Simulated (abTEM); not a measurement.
# High-resolution microscope picture of YGa₂ along [100]

YGa₂, hexagonal, space group P6/mmm (No. 191), with a = 4.240 Å and c = 4.088 Å. Simulated picture (abTEM, multislice) for a parallel beam of 200 keV electrons through 13 Å of crystal, with a spherical aberration of 10 µm and a 35 mrad aperture. Underfocus counts as positive. On the right, the intensity at the marked columns in five pictures at separate settings of the focus.

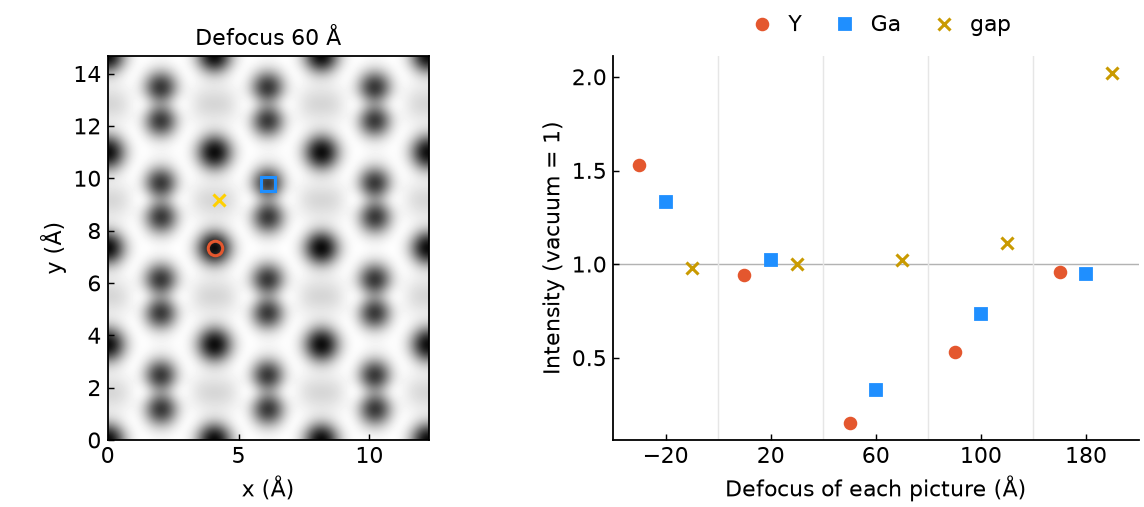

The Y column is dark at a defocus of 60 Å (0.15 of the vacuum level) and bright at −20 Å (1.53). So a spot's brightness alone doesn't tell whether an atom sits there. In the picture shown, the darkest of these places is the Y column (0.15) and the brightest the gap (1.02). The structure is taken as given: this run doesn't tell whether it is the form that the compound takes at room conditions.

Measured cost: 5.2 s on 1 thread of Arm Neoverse V1, shared host (abTEM, HRTEM image, YGa2).
